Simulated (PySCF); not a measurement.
# C5H5F2O (SMILES CC(=O)/C(F)=[C]\CF) (doublet): what the fields show

```yaml
atoms:
  - { symbol: C, position_ang: [-2.2449, -0.0047, 0.1865] }
  - { symbol: C, position_ang: [-0.7751, -0.2551, 0.3286] }
  - { symbol: O, position_ang: [-0.2547, -0.7833, 1.2777] }
  - { symbol: C, position_ang: [0.0341, 0.2568, -0.8360] }
  - { symbol: F, position_ang: [-0.7261, 0.6719, -1.8723] }
  - { symbol: C, position_ang: [1.3371, 0.3517, -0.8276] }
  - { symbol: C, position_ang: [2.3549, -0.0686, 0.1167] }
  - { symbol: F, position_ang: [3.2622, 0.9246, 0.3869] }
  - { symbol: H, position_ang: [-2.4239, 1.0594, 0.0412] }
  - { symbol: H, position_ang: [-2.7624, -0.3565, 1.0748] }
  - { symbol: H, position_ang: [-2.6179, -0.5232, -0.6956] }
  - { symbol: H, position_ang: [1.8883, -0.3533, 1.0821] }
  - { symbol: H, position_ang: [2.9239, -0.9192, -0.2808] }
```

Geometry: GFN2-xTB.

Level of theory: UKS B3LYP, pcH-1 on C F H O, non-relativistic, mean-field spin-orbit, GIAO in PySCF 2.14.0, density-fitted response routines.

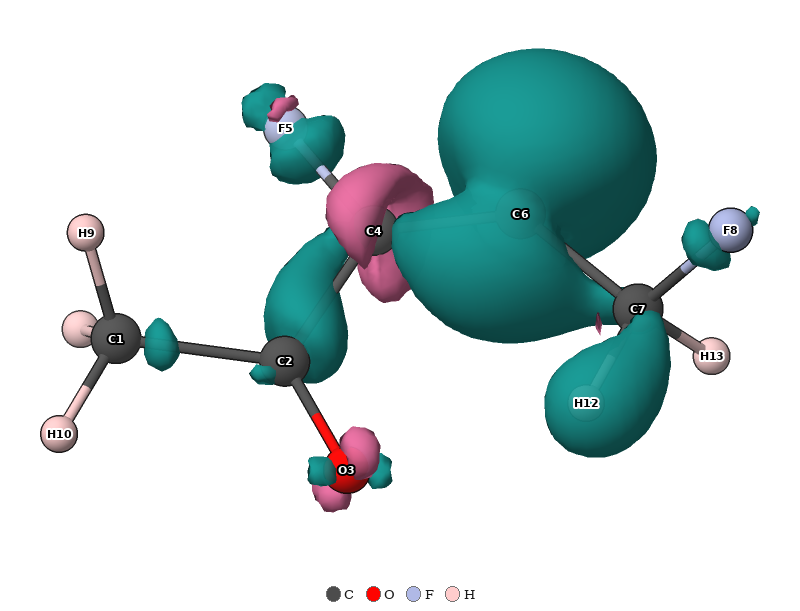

Figure 1. Isosurfaces of the spin density at +0.03 (teal) and −0.03 e/Å³ (pink), seen at a tilt.

**Describe the spin distribution.**

The unpaired spin (1 electron) lies mostly on C6 (about 0.7) and C7 (about 0.1), in electrons by Hirshfeld's partition.

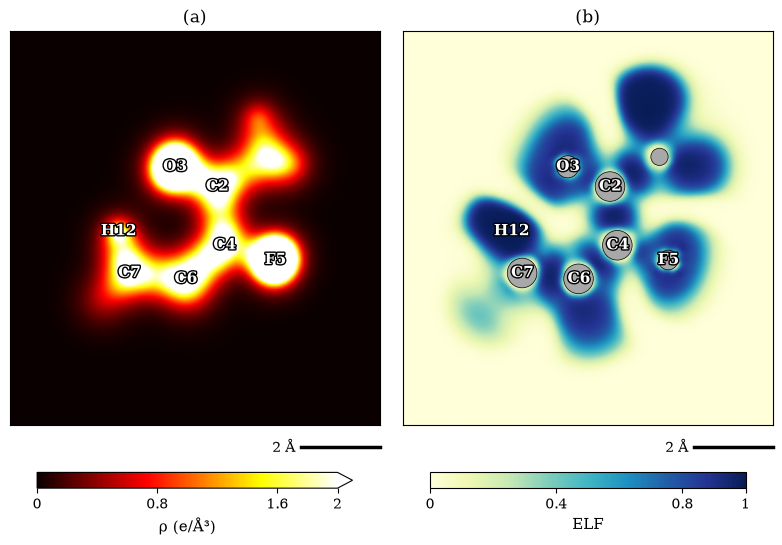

Figure 2. (a) total electron density; (b) ELF on the plane of atoms C2, C4 and C6. Grey discs cover the atomic cores in the ELF map.

**What does the map show?**

Atoms in the plane: C, O, F and H. C–O (1.20 Å): the density is about 3.3 e/Å³ at the midpoint; the ELF peaks at about 0.85 between the atoms: a short, multiple covalent bond. C–C (1.31 Å): ρ at the midpoint is about 2.4 e/Å³; the ELF peaks at about 0.95 between the atoms; a multiple bond. C–F (1.35 Å): the density is about 2.2 e/Å³ at the midpoint, with its minimum of 1.7 e/Å³ about 0.5 Å from C; the ELF peaks at about 0.85 between the atoms, as expected for a shared but strongly polarised pair. C–H (1.11 Å): ρ is about 2 e/Å³ halfway; the ELF climbs to about 1 towards the hydrogen, as it does in any bond to H (an ordinary covalent bond to hydrogen). C–C (1.45 Å): ρ at the midpoint is about 1.9 e/Å³; the ELF peaks at about 0.95 between the atoms; localised, covalent bonding. The ELF also peaks beside C6, F5 and O3, away from the bonds: non-bonding electrons, paired or unpaired.

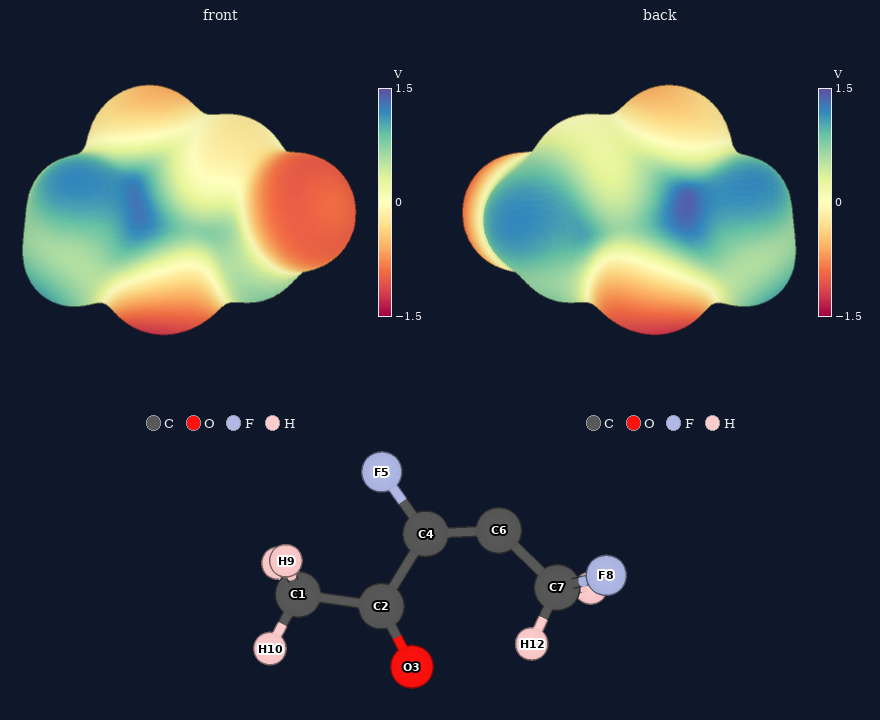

Figure 3. The electrostatic potential painted on the density surface at 0.002 e/bohr³, seen from the front and from behind; red is negative and blue positive. The bare structure is drawn below in the same view.

**Which sites attract a positive test charge, and which a negative one?**

A positive charge is drawn to the negative regions and a negative charge to the positive ones. The most negative region (about −1.2 V) lies over O3, the most positive (about +1.4 V) over the π face of C2 and C4. O3 is a likely acceptor of a hydrogen bond.

Timing: the PySCF run behind this (13 atoms in its input) needed 44 s (wall time) on one thread of Intel Xeon Platinum 8581C, with a peak memory of 0.92 GiB. The host was shared with other jobs, which can slow a run.
